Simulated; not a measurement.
## Te on Cu(111): change of the work function

How does one ordered layer of Te (fcc site) change the work function of Cu(111), and what dipole does each adsorbate carry?

Program: an electronic-structure code. Level of theory: plane-wave DFT, r2SCAN, built-in PAW, in the first sound run; inputs show where later runs differ. Results are calculated unless marked as measured.

## 1. Set-up

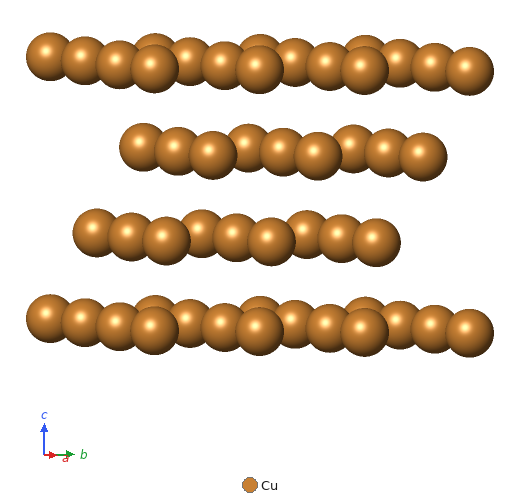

The cell as given, from the side, with the c axis up (copper orange). 3×3×1 cells are drawn. Some periodic images of atoms are drawn too.

The cell holds 4 atoms: 4 Cu. Cell: a = 2.553 Å, b = 2.553 Å, c = 24.253 Å, α = 90.0°, β = 90.0°, γ = 60.0°. Vacuum lies along c.

## 2. The clean slab

The bare slab comes first, as the zero from which every change is counted. The two lowest layers are held at bulk places and the upper ones relax. The dipole correction removes the false field that a one-sided slab makes across the periodic vacuum, so each face gets a flat vacuum level of its own.

The input, input.yaml:

```yaml
crystal:
  lattice:
    - [2.5526554801, 0.0, 0.0]
    - [1.27632774, 2.2106644929, 0.0]
    - [0.0, 0.0, 24.2527034153]
  atoms:
    - { symbol: Cu, position: [0.0, 0.0, 0.3710926508] }
    - { symbol: Cu, position: [0.3333333333, 0.3333333333, 0.4570308836] }
    - { symbol: Cu, position: [0.6666666667, 0.6666666667, 0.5429691164] }
    - { symbol: Cu, position: [0.0, 0.0, 0.6289073492] }
kpoints:
  mp_grid: { grid: [13, 13, 1] }
hamiltonian:
  xc: r2scan
scf:
  occupations: { method: fermi_dirac, width: 0.1 }
  convergence: { dr2_threshold: 1.0e-08 }
efield:
  axis: 3
  dipole_correction: true
  ramp_position: 0.97
  ramp_width: 0.06
relax:
  f_tol: 0.02
  max_steps: 60
  constraints: [{ sites: [0, 1] }]
output:
  write_potential: true
  write_density: true
  volumetric_format: npy
```

Started as:

```bash
$ dft run input.yaml --threads 4 --pin off --max-ram 12288MiB --backend cpu --events-out ev --progress --plain --runs-dir out
```

Numbers of over 12 decimals in the logs are rounded to 6 here.

Output:

```text
Engine: dft, x86_64-unknown-linux-gnu
Pseudopotentials: kind: paw
Pseudopotential: Cu, paw, valence charge 19, recommended cutoff 500 eV (meta_gga), Cu.paw
Functional definition: r2SCAN
  parameter k0 = 0.174
  parameter k1 = 0.065
  parameter a1 = 4.9479
  exchange = r2scan_x(k0 = k0, k1 = k1, a1 = a1)
  correlation = r2scan_c
Crystal: 4 atoms, lattice volume = 136.860 Å³
Basis set: ecut = 500 eV, 3497 PW (Γ), exchange–correlation on 80×80×720 points (64 copies of the dense FFT grid, shifted against one another)
Bands: 46, of which v1, the nominal top of the filled ones, is band 38 counted from 1 (37 counted from 0)
Symmetry: 6 space group operations
k-points: 21 of 169 (time reversal used)
Non-local potential: Cu, projectors of the file, l = 0: 3, l = 1: 2, l = 2: 3, l = 3: 1
PAW form: soft (Blöchl's): semilocal exchange-correlation on the pseudo side does not see the compensation charge
PAW frozen core: Cu, regenerated for the run's functional (the file was generated under x = pbe(κ = 0.804, μ = 0.219515), c = pbe(β = 0.066725))
PAW one-centre angular grid: Cu, 590 points (default); XC on 160 Gauss nodes
Initial density: superposition of atomic densities (neutral atoms: chi_scale 0, normalization atom), corrected by the library's trained network
Initial wavefunctions: pseudopotential atomic-orbital guess
Functional: x = r2scan, c = r2scan; τ floored in thin density (d = 2e-4 eV/Å³)
SCF iter   1: F=—  HF=-26523.897994 eV  |F-HF|=—  |Δ(HF+E_count)|=         —  Δρ=2.50e-2  dr2=4.82e-1  dr2_τ=4.03e-3  ethr=1.77e-3  p=0.000 e·Å  D=3.70e-13 V/Å  ΔV_dip=-0.00 eV  dr2_dipole=1.99e-8  V_vac-E_F(+/−)=5.10/5.10 eV  ⟨swp⟩=8.3  Hψ=4270  notcnv=0  defer=13
efield: sawtooth ramp at fractional position 0.9700 (set: `efield.ramp_position`, or a place that a band, a saddle search or an elastic batch's reference lends), width 0.0600; the density the first Hamiltonian is built on has a dipole p = 0.000 e·Å; the dipole correction subtracts the counter field D = 3.70e-13 V/Å, which shifts the + side's vacuum level by -0.00 eV against the − side's; the planar-averaged density in the ramp window peaks in size at 2.1e-5 e/Å³
preconditioner: auto → LDOS  [metal: Δε(μ)=0.092 eV  Ē_g=9.007 eV  σ=0.100 eV  W_gap=0.22  n_scr=18 (ndim 8)  ℏωp=21.1 eV  f_vac=0.614  D(μ)=1.35/eV (n_scr^D=10)  β→1.0]
SCF iter   2: F=—  HF=-26524.649412 eV  |F-HF|=—  |Δ(HF+E_count)|=   7.51e-1  Δρ=6.88e-2  dr2=3.61e0  dr2_τ=1.79e-2  ethr=6.35e-4  p=0.000 e·Å  D=5.80e-6 V/Å  ΔV_dip=-0.00 eV  dr2_dipole=1.06e-7  V_vac-E_F(+/−)=4.56/4.56 eV  ⟨swp⟩=3.0  Hψ=2581  notcnv=0  defer=34  recentre
SCF iter   3: F=—  HF=-26523.839304 eV  |F-HF|=—  |Δ(HF+E_count)|=   8.10e-1  Δρ=8.30e-3  dr2=5.59e-2  dr2_τ=4.98e-4  ethr=6.35e-4  p=0.000 e·Å  D=7.93e-7 V/Å  ΔV_dip=-0.00 eV  dr2_dipole=2.35e-9  V_vac-E_F(+/−)=5.03/5.03 eV  ⟨swp⟩=3.0  Hψ=2418  notcnv=0  defer=33
SCF iter   4: F=—  HF=-26523.828310 eV  |F-HF|=—  |Δ(HF+E_count)|=   1.10e-2  Δρ=2.35e-3  dr2=5.28e-3  dr2_τ=2.51e-5  ethr=7.36e-5  p=-0.000 e·Å  D=-3.35e-6 V/Å  ΔV_dip=0.00 eV  dr2_dipole=6.06e-10  V_vac-E_F(+/−)=4.93/4.93 eV  ⟨swp⟩=2.0  Hψ=1628  notcnv=0  defer=33
SCF iter   5: F=—  HF=-26523.827553 eV  |F-HF|=—  |Δ(HF+E_count)|=   7.57e-4  Δρ=4.71e-4  dr2=8.14e-4  dr2_τ=3.11e-6  ethr=6.94e-6  p=-0.000 e·Å  D=-7.55e-7 V/Å  ΔV_dip=0.00 eV  dr2_dipole=9.29e-10  V_vac-E_F(+/−)=4.92/4.92 eV  ⟨swp⟩=2.0  Hψ=1437  notcnv=0  defer=33
SCF iter   6: F=—  HF=-26523.827673 eV  |F-HF|=—  |Δ(HF+E_count)|=   1.20e-4  Δρ=5.57e-4  dr2=2.68e-4  dr2_τ=2.61e-6  ethr=1.07e-6  p=0.000 e·Å  D=7.66e-7 V/Å  ΔV_dip=-0.00 eV  dr2_dipole=1.77e-10  V_vac-E_F(+/−)=4.86/4.86 eV  ⟨swp⟩=2.0  Hψ=1450  notcnv=0  defer=33
SCF iter   7: F=—  HF=-26523.827668 eV  |F-HF|=—  |Δ(HF+E_count)|=   5.71e-6  Δρ=1.58e-4  dr2=2.15e-5  dr2_τ=3.80e-7  ethr=3.52e-7  p=-0.000 e·Å  D=-1.66e-6 V/Å  ΔV_dip=0.00 eV  dr2_dipole=1.07e-12  V_vac-E_F(+/−)=4.86/4.86 eV  ⟨swp⟩=2.0  Hψ=1326  notcnv=0  defer=33
SCF iter   8: F=—  HF=-26523.827646 eV  |F-HF|=—  |Δ(HF+E_count)|=   2.13e-5  Δρ=5.80e-5  dr2=5.65e-6  dr2_τ=4.06e-8  ethr=2.83e-8  p=0.000 e·Å  D=1.60e-6 V/Å  ΔV_dip=-0.00 eV  dr2_dipole=1.68e-10  V_vac-E_F(+/−)=4.86/4.86 eV  ⟨swp⟩=2.0  Hψ=1397  notcnv=0  defer=33
SCF iter   9: F=—  HF=-26523.827641 eV  |F-HF|=—  |Δ(HF+E_count)|=   5.27e-6  Δρ=2.22e-5  dr2=8.58e-7  dr2_τ=7.36e-9  ethr=7.44e-9  p=-0.000 e·Å  D=-4.31e-6 V/Å  ΔV_dip=0.00 eV  dr2_dipole=3.27e-10  V_vac-E_F(+/−)=4.85/4.85 eV  ⟨swp⟩=2.1  Hψ=1471  notcnv=0  defer=33
SCF iter  10: F=—  HF=-26523.827641 eV  |F-HF|=—  |Δ(HF+E_count)|=   2.40e-8  Δρ=1.52e-5  dr2=2.03e-7  dr2_τ=1.90e-9  ethr=1.13e-9  p=0.000 e·Å  D=2.33e-6 V/Å  ΔV_dip=-0.00 eV  dr2_dipole=2.12e-10  V_vac-E_F(+/−)=4.86/4.86 eV  ⟨swp⟩=2.0  Hψ=1381  notcnv=0  defer=33
SCF iter  11: F=-26523.827641 eV  HF=-26523.827641 eV  |F-HF|=5.06e-8  |Δ(HF+E_count)|=   2.37e-8  Δρ=2.99e-6  dr2=6.96e-9  dr2_τ=2.74e-10  ethr=1.32e-11  p=0.000 e·Å  D=6.31e-8 V/Å  ΔV_dip=-0.00 eV  dr2_dipole=2.01e-12  V_vac-E_F(+/−)=4.85/4.85 eV  ⟨swp⟩=8.1  Hψ=7109  notcnv=0
SCF 1 converged in 11 iterations: F = -26523.827641 eV  dr2 = 6.96e-9
  greatest PAW one-centre occupation: 1.000 electrons in one spin orbital (limit 2), on the Cu atom at site 3 (counted from 0), in its partial waves of l = 0
relax step   1: F+E_penalty+E_count = -26523.82764117 eV  Δ(F+E_penalty+E_count) = +0.000e0 eV  max|allowed force component| = 2.449e-1 eV/Å  Δτ_max = 0.0000 Å  (11 SCF iters, accepted)
Initial density: handed on by an earlier stage of this run
Initial wavefunctions: those handed on with the density
iter 1 solved again at ethr=5.94e-5 eV; its pass at ethr=3.10e-3 eV (dr2=4.52e-2 eV) is discarded
SCF iter   1: F=—  HF=-26523.723525 eV  |F-HF|=—  |Δ(HF+E_count)|=         —  Δρ=3.38e-3  dr2=4.01e-2  dr2_τ=1.54e-1  ethr=5.94e-5  p=0.000 e·Å  D=1.31e-9 V/Å  ΔV_dip=-0.00 eV  dr2_dipole=1.36e-2  V_vac-E_F(+/−)=4.83/4.83 eV  ⟨swp⟩=2.0  Hψ=3353  notcnv=0  defer=33
efield: sawtooth ramp at fractional position 0.9700 (set: `efield.ramp_position`, or a place that a band, a saddle search or an elastic batch's reference lends), width 0.0600; the density the first Hamiltonian is built on has a dipole p = 0.000 e·Å; the dipole correction subtracts the counter field D = 1.31e-9 V/Å, which shifts the + side's vacuum level by -0.00 eV against the − side's; the planar-averaged density in the ramp window peaks in size at 2.8e-6 e/Å³
preconditioner: auto → LDOS  [metal: Δε(μ)=0.066 eV  Ē_g=8.841 eV  σ=0.100 eV  W_gap=0.16  n_scr=18 (ndim 8)  ℏωp=21.1 eV  f_vac=0.615  D(μ)=1.55/eV (n_scr^D=10)  β→1.0]
[...]
SCF iter  10: F=—  HF=-26523.839212 eV  |F-HF|=—  |Δ(HF+E_count)|=   1.55e-7  Δρ=5.27e-6  dr2=4.02e-8  dr2_τ=5.51e-10  ethr=3.90e-10  p=0.001 e·Å  D=1.42e-3 V/Å  ΔV_dip=-0.03 eV  dr2_dipole=6.83e-9  V_vac-E_F(+/−)=4.82/4.86 eV  ⟨swp⟩=2.1  Hψ=1414  notcnv=0  defer=34
SCF iter  11: F=—  HF=-26523.839212 eV  |F-HF|=—  |Δ(HF+E_count)|=   4.53e-8  Δρ=4.20e-6  dr2=2.37e-8  dr2_τ=1.19e-10  ethr=1.32e-11  p=0.001 e·Å  D=1.40e-3 V/Å  ΔV_dip=-0.03 eV  dr2_dipole=9.33e-10  V_vac-E_F(+/−)=4.82/4.86 eV  ⟨swp⟩=9.6  Hψ=6661  notcnv=0
SCF iter  12: F=-26523.839212 eV  HF=-26523.839212 eV  |F-HF|=4.93e-9  |Δ(HF+E_count)|=   4.58e-9  Δρ=2.67e-6  dr2=6.80e-9  dr2_τ=4.78e-11  ethr=1.32e-11  p=0.001 e·Å  D=1.40e-3 V/Å  ΔV_dip=-0.03 eV  dr2_dipole=1.17e-12  V_vac-E_F(+/−)=4.82/4.86 eV  ⟨swp⟩=7.7  Hψ=6451  notcnv=0
SCF 3 converged in 12 iterations: F = -26523.839212 eV  dr2 = 6.80e-9
relax step   3: F+E_penalty+E_count = -26523.83921204 eV  Δ(F+E_penalty+E_count) = -3.838e-3 eV  max|allowed force component| = 1.153e-2 eV/Å  Δτ_max = 0.0606 Å  (12 SCF iters, accepted)
NSCF: frozen V_eff on 21 k-points
the band table was solved once a step of the walk had ended and its energy, with any forces and stress, was formed, with the checks that follow a solve (5343 applications of the Hamiltonian). They found nothing against the state; the energy, forces and stress were not computed again (output.eigenvalues in the input reference)
iter 1 solved again at ethr=8.94e-12 eV; its pass at ethr=3.10e-3 eV (dr2=6.80e-9 eV) is discarded
SCF iter   1: F=—  HF=-26523.839212 eV  |F-HF|=—  |Δ(HF+E_count)|=         —  Δρ=2.67e-6  dr2=6.80e-9  dr2_τ=4.78e-11  ethr=8.94e-12  p=0.001 e·Å  D=1.40e-3 V/Å  ΔV_dip=-0.03 eV  dr2_dipole=1.17e-12  V_vac-E_F(+/−)=4.82/4.86 eV  ⟨swp⟩=1.0  Hψ=3558  notcnv=0
efield: sawtooth ramp at fractional position 0.9700 (kept from the solve that this one continues, or follows in the run), width 0.0600; the density the first Hamiltonian is built on has a dipole p = 0.001 e·Å; the dipole correction subtracts the counter field D = 1.40e-3 V/Å, which shifts the + side's vacuum level by -0.03 eV against the − side's; the planar-averaged density in the ramp window peaks in size at 3.4e-7 e/Å³
preconditioner: auto → LDOS  [metal: Δε(μ)=0.066 eV  Ē_g=8.881 eV  σ=0.100 eV  W_gap=0.16  n_scr=18 (ndim 8)  ℏωp=21.1 eV  f_vac=0.619  D(μ)=1.53/eV (n_scr^D=10)  β→1.0]
SCF iter   2: F=—  HF=-26523.839212 eV  |F-HF|=—  |Δ(HF+E_count)|=   1.03e-8  Δρ=7.69e-6  dr2=4.80e-8  dr2_τ=2.25e-10  ethr=8.94e-12  p=0.001 e·Å  D=1.40e-3 V/Å  ΔV_dip=-0.03 eV  dr2_dipole=6.14e-10  V_vac-E_F(+/−)=4.82/4.86 eV  ⟨swp⟩=9.8  Hψ=6587  notcnv=0  recentre
iter 3 met the thresholds in force, and the SCF goes on: an eigenvalue changes by 7.10 meV, over its tolerance of 3.16 meV (output.eigenvalues, Limitations)
SCF iter   3: F=-26523.839212 eV  HF=-26523.839212 eV  |F-HF|=8.40e-10  |Δ(HF+E_count)|=   9.68e-9  Δρ=3.15e-7  dr2=2.77e-10  dr2_τ=1.90e-12  ethr=8.94e-12  p=0.001 e·Å  D=1.40e-3 V/Å  ΔV_dip=-0.03 eV  dr2_dipole=1.02e-11  V_vac-E_F(+/−)=4.82/4.86 eV  ⟨swp⟩=7.2  Hψ=6491  notcnv=0
iter 4 met the thresholds in force, and the SCF goes on: an eigenvalue changes by 3.98 meV, over its tolerance of 3.16 meV (output.eigenvalues, Limitations)
SCF iter   4: F=-26523.839212 eV  HF=-26523.839212 eV  |F-HF|=2.91e-11  |Δ(HF+E_count)|=  9.93e-10  Δρ=3.06e-7  dr2=9.42e-11  dr2_τ=6.87e-13  ethr=1.00e-12  p=0.001 e·Å  D=1.40e-3 V/Å  ΔV_dip=-0.03 eV  dr2_dipole=2.75e-12  V_vac-E_F(+/−)=4.82/4.86 eV  ⟨swp⟩=6.0  Hψ=5564  notcnv=0
Mixer restart at iter 4: flushing history
SCF iter   5: F=-26523.839212 eV  HF=-26523.839212 eV  |F-HF|=2.78e-8  |Δ(HF+E_count)|=   1.22e-9  Δρ=2.01e-6  dr2=2.02e-8  dr2_τ=1.76e-11  ethr=1.00e-12  p=0.001 e·Å  D=1.40e-3 V/Å  ΔV_dip=-0.03 eV  dr2_dipole=7.36e-9  V_vac-E_F(+/−)=4.82/4.86 eV  ⟨swp⟩=2.0  Hψ=1695  notcnv=0  κ⁻¹=1.0e0(r=1)
SCF iter   6: F=-26523.839212 eV  HF=-26523.839212 eV  |F-HF|=7.29e-9  |Δ(HF+E_count)|=  8.11e-10  Δρ=1.08e-6  dr2=5.34e-9  dr2_τ=5.24e-12  ethr=1.00e-12  p=0.001 e·Å  D=1.40e-3 V/Å  ΔV_dip=-0.03 eV  dr2_dipole=2.02e-9  V_vac-E_F(+/−)=4.82/4.86 eV  ⟨swp⟩=6.2  Hψ=5699  notcnv=0
SCF 4 converged in 6 iterations: F = -26523.839212 eV  dr2 = 5.34e-9
NSCF: frozen V_eff on 21 k-points
the band table was solved once a step of the walk had ended and its energy, with any forces and stress, was formed, with the checks that follow a solve (4505 applications of the Hamiltonian). They found nothing against the state; the energy, forces and stress were not computed again (output.eigenvalues in the input reference)
WARN: The output density's exchange-correlation potential varies sharply where the density is thin. Do not read a vacuum level from v_tot or v_xc, or from such a field of the output density. On a cell that repeats whose density bears no net charge and no dipole along the vacuum's axis use v_es (v_loc + v_h of the components); under efield.dipole_correction with no amplitude use v_es + v_field, which holds any externa [...]
SCF converged after 6 iterations
an eigenvalue changed by more than its tolerance at an iteration that met the thresholds in force, so the SCF went on 2 times, its first undamped step at iteration 4: the last check found none over its tolerance
Free energy (F): -26523.839212 eV
Harris-Foulkes:  -26523.839212 eV  (|F-HF|=7.29e-9)
Internal energy: -26523.790194 eV  (E = F + TS)
E sigma→0 (E₀):  -26523.814703 eV
Entropy (-TS):   -0.049019 eV (-12.255 meV/atom)
Fermi energy:    2.587771 eV
Dipole field:    D = 0.001472 V/Å  (p = 0.001114 e·Å, saw-weighted, corrected)
Work function:   Φ+ = 4.8215 eV   Φ− = 4.8572 eV
Levels:          The Fermi level and band energies are counted from a zero that moves with the ramp; work functions are not
--- Per-component energies (eV) ---
  E_band       = -2596.669020
  E_kinetic    = 1198.002255
  E_local      = -184378.408347  (includes V_loc(G=0)·N_el)
  E_nonlocal   = 1586.979103
  E_hartree    = 90715.253511
  E_xc         = -332.429307
  E_vxc        = -494.825209  (∫ρ·V_xc dr)
  E_paw        = -6717.975201  (= ΣΔE_a)
  E_vpaw       = -1974.745971  (= ΣTr[D̂ρ^β])
  E_aug_tail   = 0.000574  (compensation charges beyond the density's cutoff)
  E_vtau       = 35.815065  (kinetic-family band-sum trace: ∫τ·v_τ [+ j·A + Jᵃ·Aᵃ] dr)
  E_efield     = 0.000001  (sawtooth field / dipole correction)
  E_vefield    = 0.004097  (∫n·V_field dr)
  E_ewald      = 71405.991650
  E_core_change = -1.204432  (= ΣΔE_core)
  E_smearing   = -0.049019  (= −TS)
  E_closure    = -0.000000  (closes the sum)
  Σ components = -26523.839212   (vs F -26523.839212, Δ=0.00e0)
--- Forces (eV/Å), atoms counted from 1 ---
  atom   1  Cu     0.00000000    -0.00000000     0.23661138
  atom   2  Cu    -0.00000000     0.00000000    -0.24244230
  atom   3  Cu    -0.00000000     0.00000000    -0.00570730
  atom   4  Cu    -0.00000000    -0.00000000     0.01154276
  max |Σ_I F_I| component: 4.55e-6 eV/Å
--- Band table (eV; the first three rows and the last of 21) ---
  k-point 0: bands = [... 34 lower, 0.4536, 0.8074, 0.8074, 0.9367, 0.9367, 1.4059, 2.4392, 7.1304, ... 4 higher]
  k-point 1: bands = [... 34 lower, 0.4973, 0.6035, 0.7519, 0.8040, 0.9385, 1.7929, 2.9228, 7.2873, ... 4 higher]
  k-point 2: bands = [... 34 lower, 0.4295, 0.4776, 0.7947, 0.9432, 0.9665, 2.4890, 3.9577, 7.7567, ... 4 higher]
  k-point 20: bands = [... 34 lower, 0.8517, 0.9051, 4.8560, 5.8377, 6.8945, 7.3028, 7.4843, 8.5146, ... 4 higher]
--- Relaxed structure (3 steps of the walk, 3 accepted, 0 SCFs on fresh bases) ---
  F+E_penalty+E_count = -26523.83921204 eV   max|allowed force component| = 1.153e-2 eV/Å
  atoms:
    - { symbol: Cu, position: [0.0, 0.0, 0.3710926508] }
    - { symbol: Cu, position: [0.333333, 0.333333, 0.4570308836] }
    - { symbol: Cu, position: [0.666667, 0.666667, 0.541237] }
    - { symbol: Cu, position: [-4.5398591793590046e-18, 0, 0.624603] }
```

Elapsed: 27 s, on 4 threads of Intel Xeon Gold 6455B (Sapphire Rapids), shared host; peak memory 0.84 GiB.

Relaxation path:

```tsv
step	energy less that of the first step (eV)	largest force component (eV/Å)
1	0.0000	0.2449
2	-0.0077	0.1498
3	-0.0116	0.0115
```

Forces are held to the 6 operations that the run works with; a distortion that breaks them can't arise in this run.

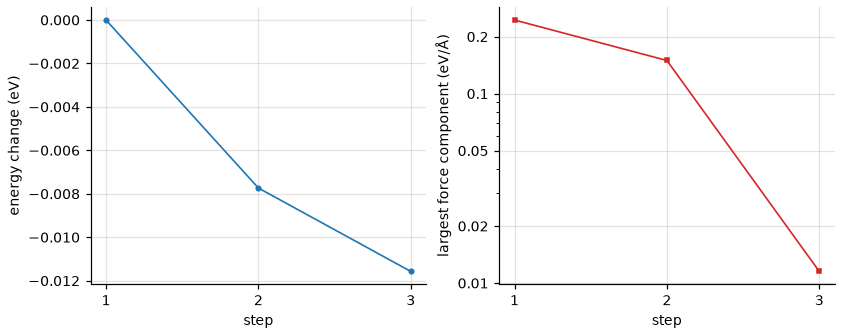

Energy and largest force along the relaxation.

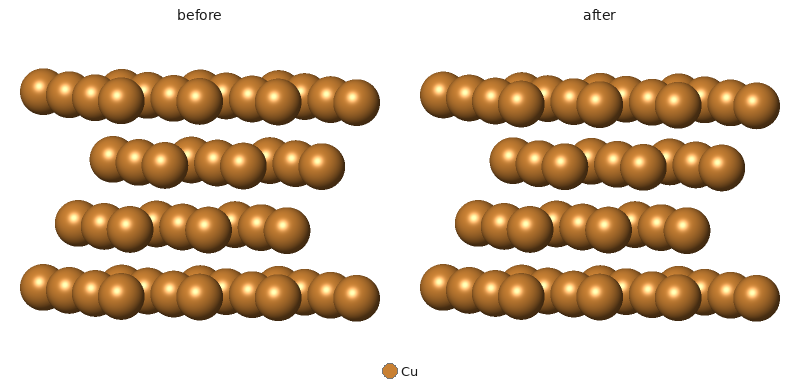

The structure before and after the relaxation, drawn at the same scale.

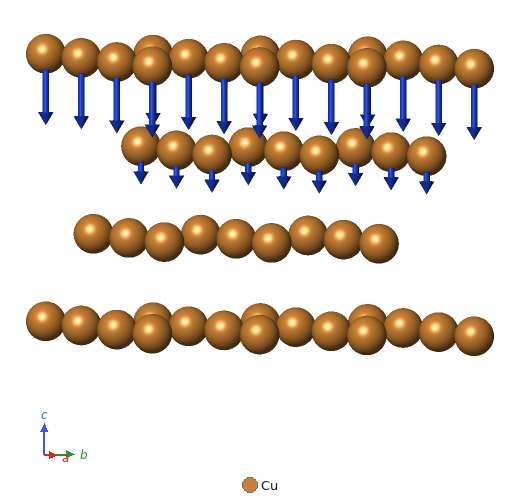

Displacements in the relaxation, exaggerated; the longest in the cell stands for 0.10 Å. 3×3×1 cells are drawn. Some periodic images of atoms are drawn too.

The atoms that moved most (Å):

```tsv
atom	dx	dy	dz	length
Cu4	0.000	0.000	-0.104	0.104
Cu3	0.000	0.000	-0.042	0.042
```

Final coordinates:

```xyz
4
Lattice="2.5527 0.0000 0.0000 1.2763 2.2107 0.0000 0.0000 0.0000 24.2527" Properties=species:S:1:pos:R:3
Cu    0.0000    0.0000    9.0000
Cu    1.2763    0.7369   11.0842
Cu    2.5527    1.4738   13.1265
Cu    0.0000    0.0000   15.1483
```

Numbers from this step:

```
energy at zero smearing        : -26523.8147 eV
work function, upper face      : 4.822 eV
work function, lower face      : 4.857 eV
dipole along the normal        : 0.001114 e·Å
step between the vacuum levels : -0.03571 eV
```

Running mean over 2.084 Å of the planar mean; the ramp of the sawtooth is left out. Electron's electrostatic potential energy less the Fermi level against z:

```tsv
z (Å)	electron's electrostatic potential energy less the Fermi level (eV)
3	4.86
4	4.86
5	4.85
6	4.81
7	4.20
8	-2.55
9	-8.25
10	-8.54
11	-8.69
12	-9.08
13	-8.80
14	-9.19
15	-8.51
16	-4.08
17	3.83
18	4.75
19	4.82
20	4.82
21	4.82
```

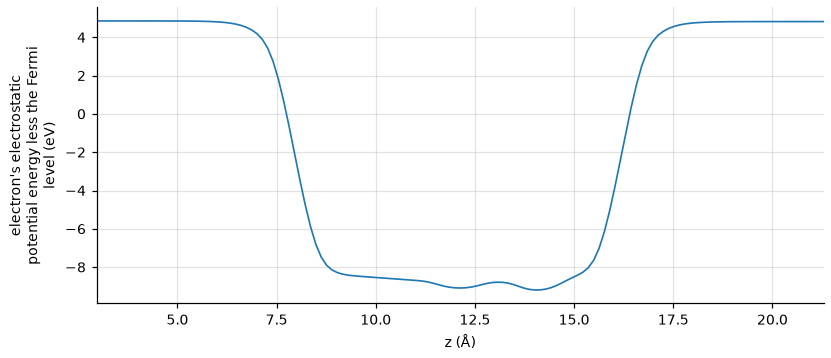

Electron's electrostatic potential energy less the Fermi level, plotted against z.

The relaxation took 3 steps and lowered the energy by 0.012 eV; the largest force on the free atoms ends at 0.012 eV/Å.

The work function of the upper face is 4.82 eV.

(Part 1 of 4 ends here.)

[Logs are printed without paths, hosts, clocks, repeated set-up lines and the standing remarks that a program may print on its own settings, such as how far it seeks lower states.]

[Hosts, paths, dates, database ids (printed as entryN), source tags and the programs' standing remarks are cut or masked in the printed files.]

[Maps of the electrostatic potential energy from the program leave out the sawtooth potential of an applied field or a dipole correction, so their vacuum need not be flat; planar profiles and work functions include it.]
